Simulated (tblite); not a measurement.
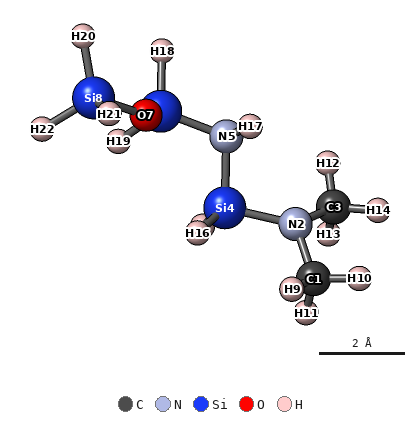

Fig. 1: The structure as given in the input (ball-and-stick view, seen at a tilt; atoms are numbered from 1 in the order of the input). Bond lengths as drawn: C–H 1.09 to 1.11 Å, C–N 1.45 to 1.47 Å, H–N 1.01 Å, H–Si 1.46 to 1.48 Å, N–Si 1.68 to 1.72 Å and O–Si 1.65 to 1.66 Å.

# Geometry relaxation of C₂H₁₄N₂OSi₃ (part 1 of 2)

- system: C₂H₁₄N₂OSi₃, SMILES CN(C)[SiH2]N[SiH2]O[SiH3]
- method: GFN2-xTB geometry optimisation, gas phase (tblite 0.8.0)

### Input
```
{"job": {"xc": "GFN2-xTB", "basis": "xTB", "kind": "relax"}, "charge": 0, "multiplicity": 1}
C     -2.773900     1.049200    -1.039600
N     -2.036900     0.092600    -0.232400
C     -2.964600    -0.932800     0.271200
Si    -0.429000    -0.337100    -0.666900
N      0.224700    -0.766600     0.835800
Si     1.880600    -0.989400     0.699400
O      2.582500     0.500600     0.829300
Si     4.110900     1.146000     0.858300
H     -2.169600     1.930700    -1.274700
H     -3.664700     1.428300    -0.496500
H     -3.123500     0.604700    -1.983800
H     -2.522600    -1.573400     1.034300
H     -3.336400    -1.570600    -0.535700
H     -3.839600    -0.465400     0.744800
H     -0.478100    -1.487400    -1.579300
H      0.224800     0.855900    -1.206600
H      0.036800    -0.005200     1.477000
H      2.303700    -1.817800     1.853600
H      2.276700    -1.657100    -0.551900
H      4.881000     0.567000     1.988100
H      4.015600     2.619200     1.018600
H      4.791100     0.828200    -0.420200
```

The first line tells a small driver script what to run in tblite; the rest is the geometry in Å.

Launched with:
```bash
OMP_NUM_THREADS=1 python <driver script> task.json out
```

### The program's output
```
step      E/eV     max force
  0    -726.15915    2.463
  1    -726.29703    0.843
  2    -726.36952    0.672
  3    -726.41572    0.642
  4    -726.46058    0.480
  5    -726.49736    0.421
  6    -726.52748    0.364
  7    -726.55094    0.330
  8    -726.57101    0.360
  9    -726.58796    0.315
 10    -726.60297    0.282
 11    -726.61559    0.274
 12    -726.62651    0.198
 13    -726.63487    0.184
 14    -726.64114    0.191
 15    -726.64706    0.202
 16    -726.65259    0.161
 17    -726.65738    0.151
 18    -726.66146    0.167
 19    -726.66504    0.137
 20    -726.66907    0.171
 21    -726.67413    0.223
 22    -726.67931    0.197
 23    -726.68345    0.163
 24    -726.68666    0.176
 25    -726.68973    0.170
 26    -726.69323    0.195
 27    -726.69801    0.133
 28    -726.70115    0.126
 29    -726.70373    0.109
 30    -726.70647    0.155
 31    -726.70908    0.132
 32    -726.71085    0.074
 33    -726.71192    0.062
 34    -726.71291    0.072
 35    -726.71427    0.088
 36    -726.71589    0.104
 37    -726.71756    0.086
 38    -726.71909    0.077
 39    -726.72051    0.096
 40    -726.72199    0.082
 41    -726.72372    0.115
 42    -726.72581    0.106
 43    -726.72835    0.111
 44    -726.73102    0.110
 45    -726.73354    0.106
 46    -726.73561    0.093
 47    -726.73730    0.095
 48    -726.73892    0.093
 49    -726.74059    0.105
 50    -726.74213    0.091
 51    -726.74354    0.069
 52    -726.74491    0.081
 53    -726.74635    0.084
 54    -726.74774    0.068
 55    -726.74908    0.063
 56    -726.75029    0.079
 57    -726.75144    0.082
 58    -726.75234    0.052
 59    -726.75310    0.062
 60    -726.75395    0.085
 61    -726.75497    0.080
 62    -726.75585    0.048
 63    -726.75640    0.038
 64    -726.75640    0.038
 65    -726.75658    0.033
 66    -726.75717    0.035
 67    -726.75733    0.033
 68    -726.75759    0.034
 69    -726.75777    0.033
 70    -726.75808    0.036
 71    -726.75837    0.037
 72    -726.75867    0.040
 73    -726.75892    0.038
 74    -726.75917    0.036
 75    -726.75942    0.037
 76    -726.75969    0.034
 77    -726.76001    0.037
 78    -726.76036    0.041
 79    -726.76073    0.040
 80    -726.76110    0.046
 81    -726.76150    0.049
 82    -726.76200    0.050
 83    -726.76264    0.066
 84    -726.76336    0.084
 85    -726.76412    0.077
 86    -726.76490    0.078
 87    -726.76569    0.072
 88    -726.76640    0.057
 89    -726.76700    0.076
 90    -726.76762    0.076
 91    -726.76840    0.076
 92    -726.76935    0.077
 93    -726.77029    0.071
 94    -726.77112    0.074
 95    -726.77196    0.064
 96    -726.77292    0.105
 97    -726.77382    0.078
 98    -726.77456    0.100
 99    -726.77528    0.056
100    -726.77603    0.052
101    -726.77653    0.057
102    -726.77730    0.052
103    -726.77784    0.059
104    -726.77836    0.048
105    -726.77886    0.045
106    -726.77941    0.051
107    -726.77997    0.046
108    -726.78056    0.062
109    -726.78118    0.087
110    -726.78184    0.084
111    -726.78249    0.053
112    -726.78305    0.048
113    -726.78343    0.069
114    -726.78378    0.056
115    -726.78411    0.042
116    -726.78455    0.041
117    -726.78500    0.049
118    -726.78564    0.076
119    -726.78624    0.077
120    -726.78683    0.054
121    -726.78730    0.047
122    -726.78770    0.052
123    -726.78812    0.057
124    -726.78858    0.053
125    -726.78905    0.057
126    -726.78949    0.054
127    -726.78990    0.052
128    -726.79030    0.043
129    -726.79072    0.051
130    -726.79109    0.041
131    -726.79134    0.037
132    -726.79153    0.040
133    -726.79173    0.041
134    -726.79200    0.048
135    -726.79230    0.046
136    -726.79254    0.034
137    -726.79269    0.023
138    -726.79285    0.035
139    -726.79311    0.057
140    -726.79353    0.067
141    -726.79389    0.049
142    -726.79416    0.030
143    -726.79438    0.027
144    -726.79463    0.043
145    -726.79494    0.048
146    -726.79524    0.040
147    -726.79549    0.038
148    -726.79571    0.032
149    -726.79597    0.042
150    -726.79626    0.039
151    -726.79652    0.040
152    -726.79675    0.038
153    -726.79700    0.048
154    -726.79731    0.059
155    -726.79769    0.039
156    -726.79805    0.041
157    -726.79836    0.036
158    -726.79863    0.041
159    -726.79884    0.045
160    -726.79899    0.030
161    -726.79911    0.024
162    -726.79922    0.025
163    -726.79936    0.032
164    -726.79951    0.031
165    -726.79967    0.029
166    -726.79987    0.027
167    -726.80011    0.029
168    -726.80034    0.032
169    -726.80053    0.027
170    -726.80071    0.027
171    -726.80094    0.028
172    -726.80123    0.031
173    -726.80157    0.036
174    -726.80187    0.044
175    -726.80221    0.044
176    -726.80266    0.058
177    -726.80318    0.071
178    -726.80363    0.063
179    -726.80395    0.039
180    -726.80419    0.036
181    -726.80442    0.044
182    -726.80464    0.052
183    -726.80486    0.058
184    -726.80509    0.036
185    -726.80533    0.029
186    -726.80553    0.041
187    -726.80573    0.042
188    -726.80590    0.034
189    -726.80609    0.036
190    -726.80630    0.035
191    -726.80652    0.043
192    -726.80672    0.039
193    -726.80687    0.022
194    -726.80696    0.020
195    -726.80704    0.020
196    -726.80713    0.024
197    -726.80723    0.022
198    -726.80734    0.029
199    -726.80745    0.032
200    -726.80757    0.026
201    -726.80768    0.028
202    -726.80776    0.023
203    -726.80782    0.016
204    -726.80787    0.018
205    -726.80793    0.019
206    -726.80800    0.017
207    -726.80808    0.019
208    -726.80814    0.017
209    -726.80818    0.014
210    -726.80822    0.014
211    -726.80825    0.014
212    -726.80830    0.015
213    -726.80835    0.017
214    -726.80840    0.014
215    -726.80844    0.015
216    -726.80847    0.014
217    -726.80850    0.010
218    -726.80852    0.010
219    -726.80855    0.013
220    -726.80858    0.015
221    -726.80860    0.010
222    -726.80861    0.008
223    -726.80862    0.008
224    -726.80863    0.007
225    -726.80864    0.011
226    -726.80866    0.012
227    -726.80868    0.011
228    -726.80870    0.013
229    -726.80874    0.014
230    -726.80878    0.012
231    -726.80882    0.014
232    -726.80886    0.016
233    -726.80891    0.025
234    -726.80900    0.032
235    -726.80913    0.031
236    -726.80928    0.026
237    -726.80947    0.034
238    -726.80967    0.040
239    -726.80996    0.055
240    -726.81025    0.041
241    -726.81065    0.044
242    -726.81088    0.052
243    -726.81130    0.057
244    -726.81175    0.065
245    -726.81230    0.046
246    -726.81262    0.065
247    -726.81289    0.042
248    -726.81314    0.035
249    -726.81338    0.039
250    -726.81358    0.039
251    -726.81386    0.043
252    -726.81416    0.036
253    -726.81449    0.044
254    -726.81481    0.041
255    -726.81468    0.089
256    -726.81542    0.041
257    -726.81574    0.035
258    -726.81640    0.031
259    -726.81661    0.034
260    -726.81720    0.036
261    -726.81745    0.035
262    -726.81775    0.037
263    -726.81807    0.044
264    -726.81840    0.041
265    -726.81872    0.041
266    -726.81892    0.035
267    -726.81908    0.031
268    -726.81925    0.030
269    -726.81946    0.036
270    -726.81972    0.040
271    -726.82005    0.041
272    -726.82033    0.031
273    -726.82052    0.025
274    -726.82065    0.031
275    -726.82084    0.031
276    -726.82110    0.029
277    -726.82128    0.026
278    -726.82140    0.031
279    -726.82151    0.025
280    -726.82166    0.029
281    -726.82188    0.036
282    -726.82209    0.025
283    -726.82223    0.025
284    -726.82237    0.026
285    -726.82258    0.030
286    -726.82282    0.034
287    -726.82305    0.026
288    -726.82322    0.025
289    -726.82335    0.024
290    -726.82349    0.022
291    -726.82362    0.024
292    -726.82375    0.021
293    -726.82389    0.024
294    -726.82403    0.023
295    -726.82413    0.024
296    -726.82421    0.018
297    -726.82426    0.017
298    -726.82431    0.014
299    -726.82437    0.013
300    -726.82441    0.013
301    -726.82446    0.017
302    -726.82450    0.015
303    -726.82452    0.009
304    -726.82455    0.009
305    -726.82458    0.015
306    -726.82462    0.017
307    -726.82467    0.018
308    -726.82472    0.014
309    -726.82476    0.013
310    -726.82479    0.016
311    -726.82483    0.015
312    -726.82486    0.014
313    -726.82488    0.014
314    -726.82491    0.011
315    -726.82493    0.012
316    -726.82496    0.010
317    -726.82497    0.007
318    -726.82498    0.008
319    -726.82499    0.008
320    -726.82501    0.008
321    -726.82502    0.009
322    -726.82504    0.008
323    -726.82505    0.008
324    -726.82506    0.008
325    -726.82507    0.009
326    -726.82508    0.009
327    -726.82510    0.010
328    -726.82511    0.009
329    -726.82513    0.011
330    -726.82515    0.012
331    -726.82517    0.009
332    -726.82519    0.009
333    -726.82521    0.010
334    -726.82523    0.009
335    -726.82525    0.008
336    -726.82526    0.007
337    -726.82527    0.006
338    -726.82527    0.005
339    -726.82528    0.005
340    -726.82528    0.005
341    -726.82529    0.005
342    -726.82529    0.006
343    -726.82530    0.005
344    -726.82530    0.005
345    -726.82531    0.005
346    -726.82532    0.007
347    -726.82532    0.010
348    -726.82533    0.010
349    -726.82534    0.008
350    -726.82536    0.008
351    -726.82536    0.005
352    -726.82537    0.006
353    -726.82537    0.005
354    -726.82538    0.007
355    -726.82539    0.009
356    -726.82540    0.009
357    -726.82541    0.007
358    -726.82541    0.005
359    -726.82542    0.004
360    -726.82542    0.004
361    -726.82542    0.006
362    -726.82543    0.006
363    -726.82543    0.005
364    -726.82544    0.006
365    -726.82544    0.005
366    -726.82544    0.005
367    -726.82545    0.004
```

### Trajectory as extended XYZ (Å, eV, eV/Å), 12 frames, from step=0 to step=367
```
22
Properties=species:S:1:pos:R:3:forces:R:3 step=0 energy=-726.15915
C    -2.7739    1.0492   -1.0396   -0.1990   0.1990   0.1190
N    -2.0369    0.0926   -0.2324   -1.2940   0.1330   0.1770
C    -2.9646   -0.9328    0.2712    0.1080   0.2960   0.0590
Si   -0.4290   -0.3371   -0.6669   -1.2760   0.3990  -1.0270
N     0.2247   -0.7666    0.8358   -0.6160   0.2020   0.7720
Si    1.8806   -0.9894    0.6994    2.3860  -0.3570   0.4960
O     2.5825    0.5006    0.8293    0.8260  -0.2430  -0.1080
Si    4.1109    1.1460    0.8583   -0.2180  -0.1470  -0.0300
H    -2.1696    1.9307   -1.2747    0.1130  -0.3660   0.0330
H    -3.6647    1.4283   -0.4965    0.4010  -0.3300  -0.1340
H    -3.1235    0.6047   -1.9838    0.0370   0.0670   0.1080
H    -2.5226   -1.5734    1.0343    0.3800   0.1650  -0.2210
H    -3.3364   -1.5706   -0.5357    0.0380  -0.0020  -0.0900
H    -3.8396   -0.4654    0.7448    0.2220   0.1460  -0.1720
H    -0.4781   -1.4874   -1.5793    0.3550   0.0050   0.0180
H     0.2248    0.8559   -1.2066   -0.1480  -0.0200  -0.2650
H     0.0368   -0.0052    1.4770   -0.2090  -0.2880   0.2990
H     2.3037   -1.8178    1.8536   -0.0630   0.2400  -0.2350
H     2.2767   -1.6571   -0.5519   -0.0760   0.2530   0.2360
H     4.8810    0.5670    1.9881   -0.2930   0.0920  -0.2850
H     4.0156    2.6192    1.0186   -0.2550  -0.4710  -0.0340
H     4.7911    0.8282   -0.4202   -0.2190   0.0270   0.2830
22
Properties=species:S:1:pos:R:3:forces:R:3 step=33 energy=-726.71192
C    -2.9120    1.0698   -1.0931    0.0190  -0.0350   0.0080
N    -2.1411    0.1407   -0.3037    0.0100  -0.0020   0.0140
C    -2.9771   -0.8861    0.2726    0.0170   0.0040  -0.0090
Si   -0.5135   -0.2317   -0.7388    0.0100   0.0200   0.0330
N     0.3164   -0.6795    0.7117    0.0330  -0.0080  -0.0070
Si    1.9918   -1.0691    0.8183   -0.0050  -0.0340  -0.0070
O     2.9412    0.2471    0.8718   -0.0470  -0.0190   0.0030
Si    4.2816    1.1545    0.8569   -0.0540  -0.0230   0.0120
H    -2.2842    1.8948   -1.4204    0.0190  -0.0510   0.0290
H    -3.7300    1.4695   -0.4859    0.0220   0.0000  -0.0410
H    -3.3438    0.5940   -1.9834   -0.0300   0.0000   0.0330
H    -2.3839   -1.5317    0.9157    0.0330   0.0320  -0.0150
H    -3.4449   -1.5094   -0.5009   -0.0240   0.0210   0.0160
H    -3.7727   -0.4258    0.8672    0.0250  -0.0170  -0.0030
H    -0.3694   -1.3868   -1.6418    0.0140   0.0360  -0.0180
H     0.0156    0.9835   -1.3580   -0.0090   0.0400  -0.0220
H    -0.1371   -0.4293    1.5755    0.0040   0.0270  -0.0210
H     2.1992   -1.7986    2.0692   -0.0110   0.0410  -0.0280
H     2.3462   -1.7893   -0.3980   -0.0030  -0.0130   0.0360
H     5.1156    0.7314    1.9829    0.0160  -0.0130  -0.0130
H     3.8283    2.5340    1.0254   -0.0290  -0.0190  -0.0260
H     4.9637    0.9373   -0.4202   -0.0110   0.0130   0.0270
22
Properties=species:S:1:pos:R:3:forces:R:3 step=66 energy=-726.75717
C    -2.9389    1.0288   -1.1281    0.0110  -0.0060   0.0110
N    -2.0862    0.1480   -0.3762    0.0070   0.0020  -0.0030
C    -2.8370   -0.8695    0.3165    0.0180   0.0070  -0.0010
Si   -0.4343   -0.0841   -0.7991    0.0020   0.0010   0.0250
N     0.3036   -0.6847    0.6459    0.0030   0.0140   0.0170
Si    1.9332   -1.1998    0.8615   -0.0200  -0.0150   0.0160
O     2.9616    0.0498    0.8242   -0.0050  -0.0080   0.0000
Si    4.1692    1.1195    0.8361    0.0000   0.0230  -0.0260
H    -2.3406    1.7954   -1.6105    0.0100   0.0090  -0.0100
H    -3.6577    1.5108   -0.4588   -0.0160   0.0050   0.0040
H    -3.5037    0.4917   -1.9002    0.0080  -0.0170  -0.0120
H    -2.1544   -1.5426    0.8264    0.0070  -0.0140   0.0140
H    -3.4541   -1.4559   -0.3747   -0.0020  -0.0080  -0.0190
H    -3.5014   -0.4079    1.0536   -0.0240   0.0130   0.0120
H    -0.1525   -1.0985   -1.8252    0.0010  -0.0040  -0.0160
H     0.0254    1.2360   -1.2422    0.0110   0.0090   0.0110
H    -0.1472   -0.3683    1.4906   -0.0030  -0.0060  -0.0100
H     2.0238   -1.7835    2.1986    0.0000  -0.0010  -0.0110
H     2.3081   -2.0801   -0.2356   -0.0240   0.0030  -0.0050
H     5.0428    0.7782    1.9589    0.0160   0.0010   0.0000
H     3.5693    2.4426    1.0077   -0.0190  -0.0200  -0.0010
H     4.8607    0.9935   -0.4462    0.0180   0.0110   0.0020
```

Cost: the GFN2-xTB geometry optimisation behind this (22 atoms in its input) took 12 s on one thread of Intel Xeon at 2.5 GHz. The host was shared with other jobs.
